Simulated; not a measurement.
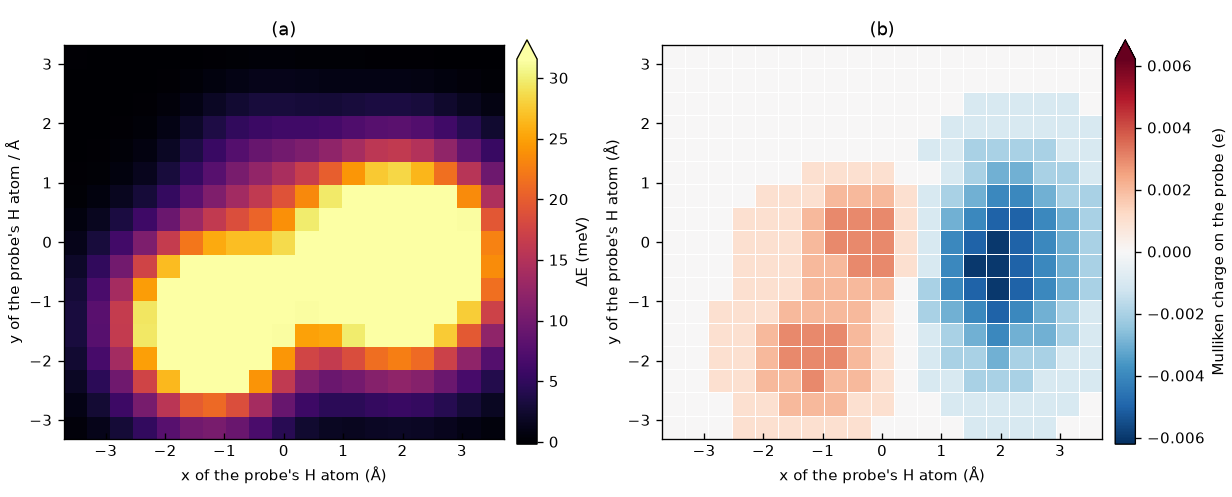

CH₃BFI (SMILES CB(F)I) with the probe H. 
- The probe is moved over a plane parallel to the molecule's main plane, 3.10 Å above it.
- First axis: x of the probe's H atom. Second axis: y of the probe's H atom.
- Nothing is relaxed (molecule and probe rigid).
- The scan uses a 19 × 17 grid.
- Points are written as (first, second).
- Energies: meV, counted from molecule and probe far apart, each relaxed in its own basis (no counterpoise correction).
- Level of theory: UHF/def2-SVP.

Panel (a) is the energy and panel (b) the computed Mulliken charge on the probe on the same grid.

The picture shows one coloured cell a grid point, one colour for all values above the top of the scale.

> How does the Mulliken charge on the probe vary over the map, and what is it at the lowest grid point?

Leaving out the highest fifth of the energies, it runs from 0.00 e at (1.56 Å, −1.56 Å) [nearest 1 I at 3.36 Å] to 0.00 e at (−0.78 Å, 0.00 Å) [nearest 1 H at 2.64 Å]. At the lowest grid point, (−2.34 Å, 3.12 Å), it is 0.00 e. That point lies on the edge of the scan.

Time and hardware: the run behind this (8 atoms in its input) took 13 min (wall time) on one thread of Arm Neoverse V2. Launch command: `dft run input.yaml --threads 1 --pin off --max-ram 2560MiB --backend cpu --events-out ev --progress --plain --runs-dir out`. The host was shared with other jobs. The program was a development build.
